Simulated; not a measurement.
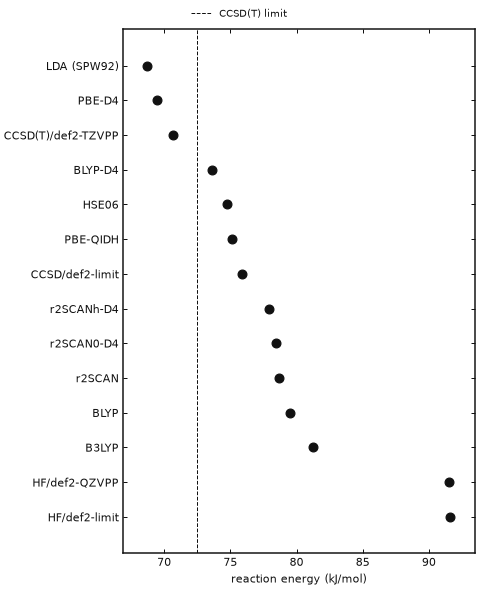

Electronic reaction energy of MgH₂O₂ ([OH][Mg][OH]) + C₂H₇N (CNC) → C₂H₇MgNO (C[N](C)[Mg][OH]) + H₂O (O) (SMILES in brackets) at several levels (functionals in def2-TZVPP unless a basis is named), isolated molecules at PBE0-D4 triple-zeta geometries, minima by their frequencies, no zero-point or thermal terms. The line is frozen-core CCSD(T) at the basis limit (MP2 extrapolated from triple and quadruple zeta, plus CCSD(T) less MP2 in a smaller set). PBE-QIDH holds a correlation term that converges slowly with the basis, so part of the distance to the limit is basis error. No dispersion term is added to HSE06, PBE-QIDH, r2SCAN, BLYP and B3LYP. The distance of CCSD(T)/def2-TZVPP to the limit includes basis error.

Question: Which level comes closest to the line (CCSD(T) limit), and which misses most?

Answer: Closest BLYP-D4 (73.6 kJ/mol), against 72.4 kJ/mol; farthest HF/def2-limit (91.6 kJ/mol).

Question: What range do the values span, the line included?

Answer: From 68.7 kJ/mol (LDA (SPW92)) to 91.6 kJ/mol (HF/def2-limit).

Note: outer-core shells are correlated without core-valence functions, which makes the correlated values less sure; one conformer of each flexible molecule.
